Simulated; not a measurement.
Consider Fe₂Sb.

Input

```
crystal:
  lattice:
    - [5.802315433, 0.0, 0.0]
    - [0.0, 5.802315433, 0.0]
    - [0.0, 0.0, 5.802315433]
  atoms:
    - { symbol: Fe, position: [0.25, 0.25, 0.25], spin: 3.51 }
    - { symbol: Fe, position: [0.25, 0.75, 0.75], spin: 3.51 }
    - { symbol: Fe, position: [0.75, 0.75, 0.25], spin: 3.51 }
    - { symbol: Fe, position: [0.75, 0.25, 0.75], spin: 3.51 }
    - { symbol: Sb, position: [0.0, 0.0, 0.0] }
    - { symbol: Sb, position: [0.5, 0.5, 0.5] }
basis:
  ecutwfc: 420
kpoints:
  mp_grid: { grid: [8, 8, 8] }
hamiltonian:
  xc: pbe
scf:
  occupations: { method: gaussian, width: 0.1 }
output:
  forces: true
  stress: true
  eigenvalues: true
  populations: true
  write_density: true
  write_potential: true
  elf: true
  volumetric_format: npy
magnetization:
  spin_polarized: true
relax:
  adjacent_minimum: "off"
  f_tol: 0.01
  max_steps: 80
  cell: { stress_tol: 0.05 }
```

Run with:

```sh
dft run input.yaml --threads 1 --pin off --max-ram 2560MiB --backend cpu --events-out ev --progress --plain --runs-dir out
```

Below, planes, directions and counts refer to the conventional cell (a = 5.81 Å, b = 5.81 Å, c = 5.81 Å, α = 90.00°, β = 90.00°, γ = 90.00°).

The fields are those of the relaxed geometry.

Space group Pn-3m; started from the cuprite_224 prototype, which need not be the ambient phase; spin-polarised.

Computed with an electronic-structure code, DFT PBE, scalar-relativistic, plane waves, PAW.

### What will maps of the valence pseudo-density, electron localisation function and spin density show?

Fe–Sb (2.51 Å): ρ at the midpoint is about 0.48 e/Å³; the ELF reaches about 0.55 near the midpoint.
The largest spin moments sit on Fe: +3.2 μB (×4) in one cell of 6 atoms: parallel main moments (a ferromagnetic arrangement) in this solution. The cell of the calculation (6 atoms) carries 14.0 μB of net spin moment.

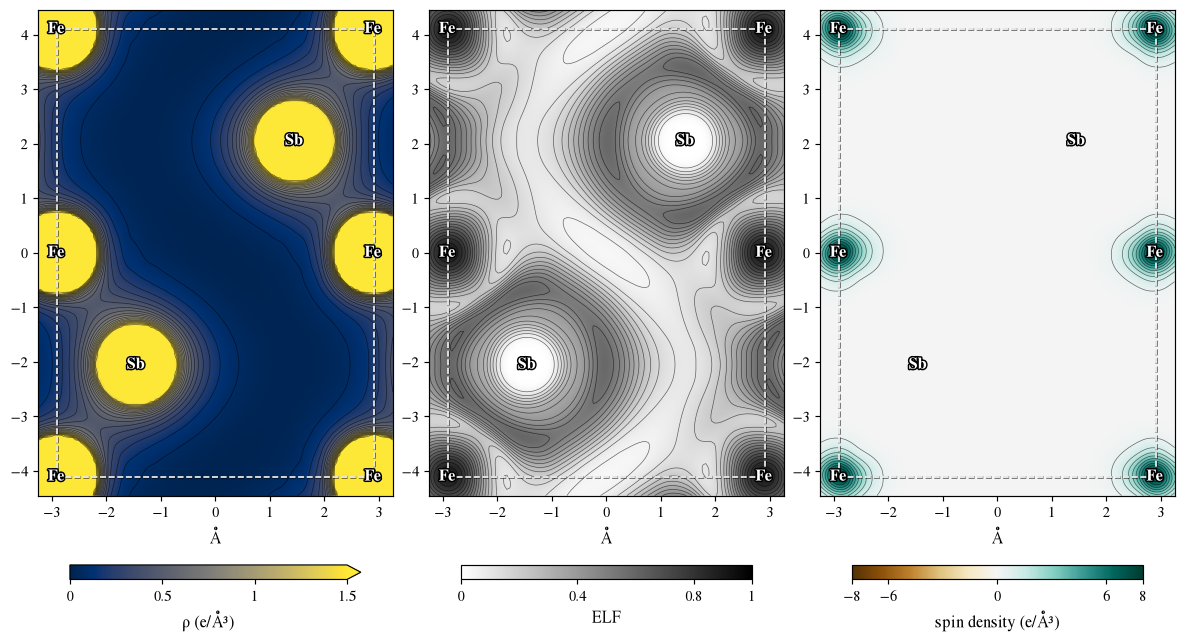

Computed valence pseudo-density, electron localisation function and spin density on the (011) plane of the conventional cell, in this order. 

The density is the valence pseudo-density of a PAW calculation; it isn't the true density close to the nuclei.

Run time: the PBE cell relaxation behind this (6 atoms in its input) needed 3.2 min (wall time) on one thread of Arm Neoverse V2, with a peak memory of 0.88 GiB. The host was shared, so the time is rough. The program was a development build.
